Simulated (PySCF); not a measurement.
Energy and gradient calculation of CSe

- system: CSe, SMILES [C][Se]
- method: HF/3-21G, RHF (PySCF 2.14.0)

The geometry comes from this level: PBE0-D4/def2-TZVP. Figures and captions count atoms from 1; the log counts them from 0 in places.

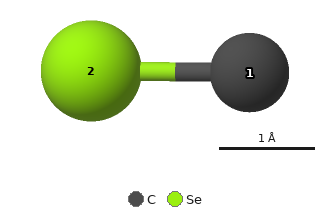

**Figure 1.** The input geometry (ball-and-stick view, seen at a tilt; atoms are numbered from 1 in the order of the input). Bond lengths as drawn: C–Se 1.67 Å.

## Input file (run.py)
```python
# CSe
import pyscf.grad
from pyscf import gto, scf

mol = gto.M(
    atom='''
C        0.000000       0.000000      -0.008520
Se       0.000000       0.000000       1.662780
''',
    spin=0,
    max_memory=1860,
    charge=0,
    basis='3-21g',
    verbose=3,
)

calc0 = scf.RHF(mol)
calc0.conv_tol = 1e-10
calc0.kernel()
if not calc0.converged:
    calc0 = calc0.newton().run(calc0.mo_coeff, calc0.mo_occ)

energy = calc0.e_tot
print(f'total energy: {energy:.8f} hartree')
grad = calc0.Gradients().kernel()
calc0.analyze()
```

Command:
```bash
OMP_NUM_THREADS=1 python run.py
```

## Output
```
converged SCF energy = -2426.02313790297
total energy: -2426.02313790 hartree
--------------- RHF gradients ---------------
         x                y                z
0 C    -0.0000000000    -0.0000000000     0.0222380642
1 Se     0.0000000000     0.0000000000    -0.0222380642
----------------------------------------------
**** MO energy ****
MO #1   energy= -457.985958018256  occ= 2
MO #2   energy= -60.405811529377   occ= 2
MO #3   energy= -53.9086549938089  occ= 2
MO #4   energy= -53.9079455420841  occ= 2
MO #5   energy= -53.9079455420839  occ= 2
MO #6   energy= -11.3110185724171  occ= 2
MO #7   energy= -8.89900699401433  occ= 2
MO #8   energy= -6.60607745172085  occ= 2
MO #9   energy= -6.6001285179413   occ= 2
MO #10  energy= -6.60012851794129  occ= 2
MO #11  energy= -2.57673972450841  occ= 2
MO #12  energy= -2.5729318593117   occ= 2
MO #13  energy= -2.57293185931169  occ= 2
MO #14  energy= -2.56867648952062  occ= 2
MO #15  energy= -2.56867648952062  occ= 2
MO #16  energy= -1.06016707003215  occ= 2
MO #17  energy= -0.667220585018891 occ= 2
MO #18  energy= -0.435218445292229 occ= 2
MO #19  energy= -0.422744802310932 occ= 2
MO #20  energy= -0.422744802310927 occ= 2
MO #21  energy= 0.0600578233658594 occ= 0
MO #22  energy= 0.0600578233658628 occ= 0
MO #23  energy= 0.238392790693424  occ= 0
MO #24  energy= 0.625310824148269  occ= 0
MO #25  energy= 0.683356762831929  occ= 0
MO #26  energy= 0.683356762831946  occ= 0
MO #27  energy= 0.720599272877269  occ= 0
MO #28  energy= 0.985415019371523  occ= 0
MO #29  energy= 0.985415019371536  occ= 0
MO #30  energy= 0.986184392237144  occ= 0
MO #31  energy= 1.58929039042157   occ= 0
 ** Mulliken atomic charges  **
charge of    0C =     -0.16946
charge of    1Se =      0.16946
Dipole moment(X, Y, Z, Debye):  0.00000, -0.00000,  1.50628
```

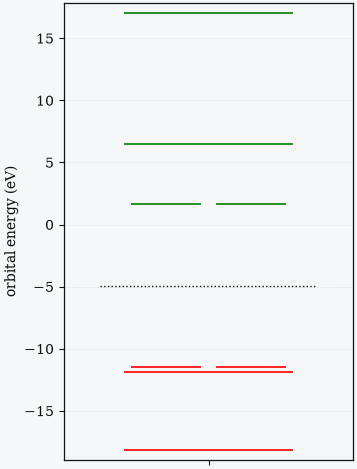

**Figure 2.** Orbital energies near the frontier; the dotted line parts filled from empty levels, and levels within 0.02 eV of each other stand side by side. Highest filled −11.50 eV, lowest empty 1.63 eV, 13.13 eV apart.

## Key numbers

```json
{"quantity": "outcome", "value": "converged"}
{"quantity": "total energy", "value": "−2426.023138 hartree"}
{"quantity": "basis functions", "value": "31"}
{"quantity": "largest force", "value": "1.144 eV/Å"}
{"quantity": "HOMO", "value": "−11.50 eV"}
{"quantity": "LUMO", "value": "1.63 eV"}
{"quantity": "dipole moment", "value": "1.51 D"}
{"quantity": "hardware", "value": "1 thread of Intel Xeon @ 2.70GHz, 189 GiB of memory available, shared host"}
{"quantity": "wall time", "value": "1.9 s"}
{"quantity": "peak memory", "value": "0.12 GiB"}
```
